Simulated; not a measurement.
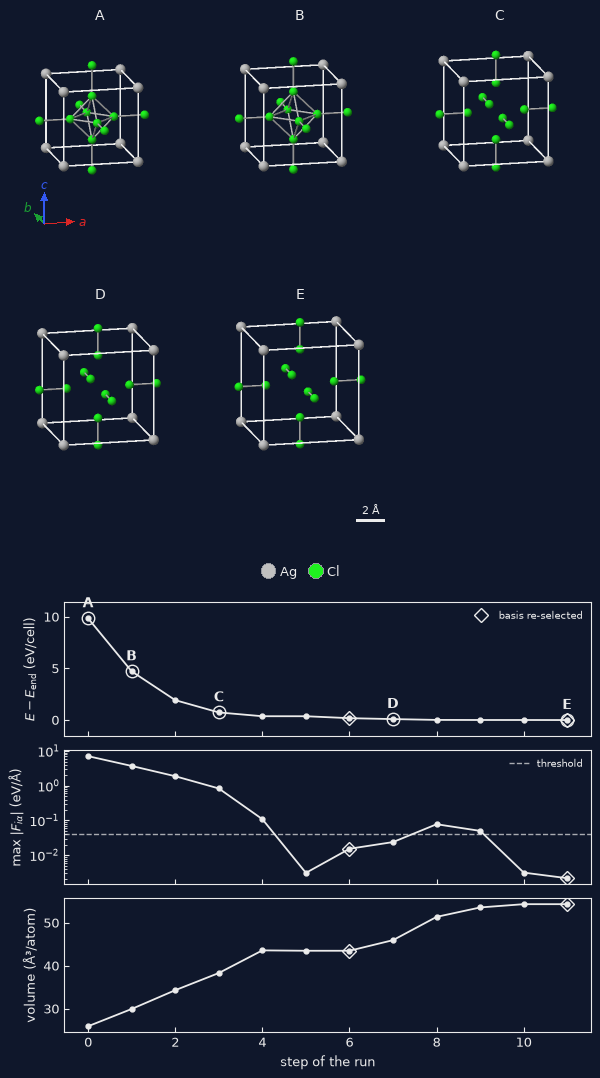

Frames of a relaxation of crystalline AgCl6 (a generated structure, set up in Pm-3m) (coarse preliminary run), marked on the history of the run. A ball-and-stick model of the cell of the calculation, seen slightly off an axis.

Computed with DFT PBE, scalar-relativistic, plane waves, PAW. Set-up: plane-wave cutoff 420 eV; k-point mesh 4 × 4 × 4; occupations gaussian; smearing width 0.1 eV; no spin polarisation; cell and atoms relaxed; force threshold 0.04 eV/Å; at most 70 steps.

What happens along the run?

The largest moves relative to the cell, 0.47 Å, are those of Cl atoms. Ag stays in place. The drawn cell changes as follows: a = b = c 5.662 → 7.246 Å (+28.0 %); the volume changes by +109.6 %. Some distances before and after: Cl–Cl 2.346 → 3.670 Å, Cl–Cl 2.344 → 2.056 Å. Near contacts open: Cl–Cl (2.35 → 3.67 Å). The space group stays Pm-3m (No. 221). Over 9 accepted moves (11 points after the start) the energy falls by 9.853 eV per cell of the calculation. The largest force component goes from 7.1 to 0.0022 eV/Å. The pressure goes from 23.23 to 0.03 GPa. The SCF was repeated twice at an unchanged geometry on a basis and grid sized afresh for the cell, which shifted the energy by 0.188 eV per cell of the calculation at most. Energy changes below include the shifts from bases selected anew. From step 0 to 1: Cl atoms move most (0.07 Å), volume +15.5 %, energy −5.138 eV per cell of the calculation. From step 1 to 3: Cl atoms move most (0.19 Å), volume +27.9 %, energy −3.978 eV per cell of the calculation. From step 3 to 7: Cl atoms move most (0.10 Å), volume +20.0 %, energy −0.644 eV per cell of the calculation. From step 7 to 11: Cl atoms move most (0.06 Å), volume +18.2 %, energy −93.6 meV per cell of the calculation.

Limits of the set-up: an odd number of electrons was run without spin polarisation, which fails if the electron would localise.

Timing: the PBE cell relaxation behind this (7 atoms in its input) took 73 s of wall time on one thread of Arm Neoverse V2, with a peak memory of 0.53 GiB. Command: `dft run input.yaml --threads 1 --pin off --max-ram 2048MiB --backend cpu --events-out ev --progress --plain --runs-dir out`. The host was shared, and the program was a development build.
